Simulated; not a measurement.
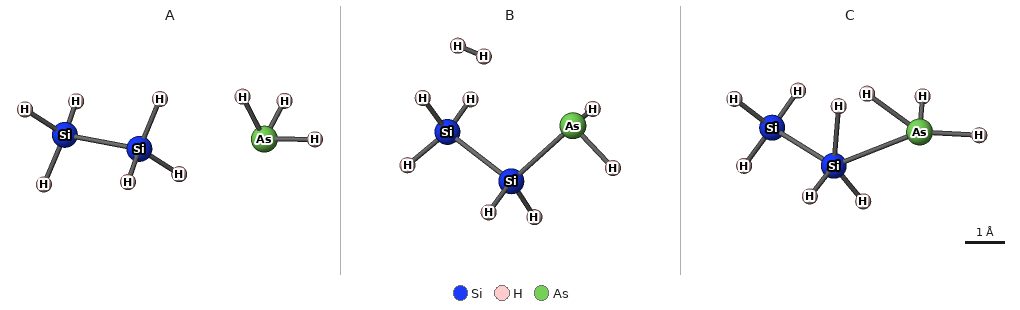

Three geometries of Si2AsH9: a saddle point and the two minima that it joins, in shuffled order. A ball-and-stick model, seen at a tilt. Sticks join atoms that are closer than about 1.2 times the sum of their covalent radii (a little more with hydrogen).

Stationary points at PBE0-D4/def2-TZVP, single-point energies with CCSD(T)/CBS, SPW92 (LDA), PBE0-D4, CAM-B3LYP-D4 (def2-TZVPP where no basis is named). The energies are electronic, without zero-point or thermal terms, and both ends are the minima reached downhill from the saddle, with any fragments still in contact. CCSD(T)/CBS stands for a frozen-core estimate: MP2 correlation extrapolated from def2-TZVPP and def2-QZVPP, CCSD(T) minus MP2 from the smaller set.

Q: Which frame is the transition state, what reaction does it lead through, and what barrier is to be expected?

A: Frame C is the saddle point. Counted by bonded pieces, A holds AsH₃ + Si₂H₆ and B holds H₂ + Si₂AsH₇. From A over the saddle to B, bonds form: As–Si (3.86 → 2.68 → 2.37 Å), H–H (3.25 → 1.06 → 0.75 Å). Bonds break: H–Si (1.49 → 1.79 → 4.67 Å), As–H (1.52 → 1.73 → 3.34 Å). The saddle has one imaginary mode, 1414i cm⁻¹. With CCSD(T)/CBS the barrier is 2.60 eV from A and 2.72 eV from B, and B lies 0.12 eV below A.

```tsv
level	barrier from A (eV)	barrier from B (eV)	B less A (eV)
CCSD(T)/CBS	2.60	2.72	−0.12
SPW92 (LDA)	1.78	1.88	−0.10
PBE0-D4	2.33	2.47	−0.15
CAM-B3LYP-D4	2.72	2.73	−0.01
```

Against CCSD(T)/CBS, CAM-B3LYP-D4 comes closest on the barrier from A (+0.12 eV) and SPW92 (LDA) misses most (−0.83 eV).

Limits of the set-up: the start holds two separate molecules, 3.3 Å apart at their closest, whose relative position is a soft coordinate.

Cost: 12 of the runs behind this (inputs of 12 atoms) needed 0.8 s to 1.7 min of wall time each (median 2.2 s), on 8 threads of Arm Neoverse V1. Among them: PBE0-D4/def2-TZVPP (3 runs), 2.1 to 2.4 s each; CAM-B3LYP-D4/def2-TZVPP (3 runs), 1.9 to 2.3 s each; PBE0-D4/def2-TZVP vibrational analysis (3 runs), 91 s to 1.7 min each. Launch command: `dft run in.yaml --threads 8 --pin off --events-out ev --progress --plain --max-ram 19148MiB`. Each time covers all that its run computed. The hosts were shared with other jobs. The program was a development build.
